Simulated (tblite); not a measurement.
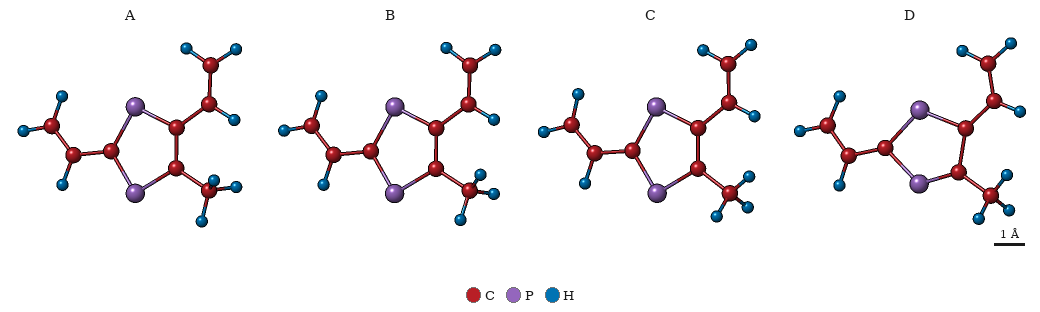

4 geometries from one relaxation of C$_{8}$H$_{9}$P$_{2}$ (charge −1), in shuffled order. The picture is a ball-and-stick view, seen at a tilt.

These are results of GFN2-xTB geometry optimisation, gas phase (tblite), not measurements. 

Order the frames from highest to lowest energy.

Answer. D, C, B, A. They are steps 0, 10, 43, 86, at +351.6 kJ/mol, +11.7 kJ/mol, +3.58 kJ/mol relative to the last. The energy falls by 351.6 kJ/mol in 86 geometry steps. An H atom moves most after the best rigid fit: 0.86 Å. By element the largest moves are H 0.86 Å, C 0.36 Å, P 0.36 Å. Among the contacts that change: P–P 2.532 → 2.987 Å, C–P 1.553 → 1.741 Å, C–C 1.526 → 1.397 Å, C–P 1.871 → 1.765 Å. Bond angles that change, for instance: P–C–P 88.1° → 116.9°, C–P–C 122.3° → 94.6°, C–C–P 145.7° → 123.9°. Groups turn about C–C by about 40°.

Time and hardware: the GFN2-xTB geometry optimisation behind this (19 atoms in its input) took 1.3 s (wall time) on one thread of Arm Neoverse N1, with a peak memory of 0.18 GiB. The host was shared, so the time is rough.
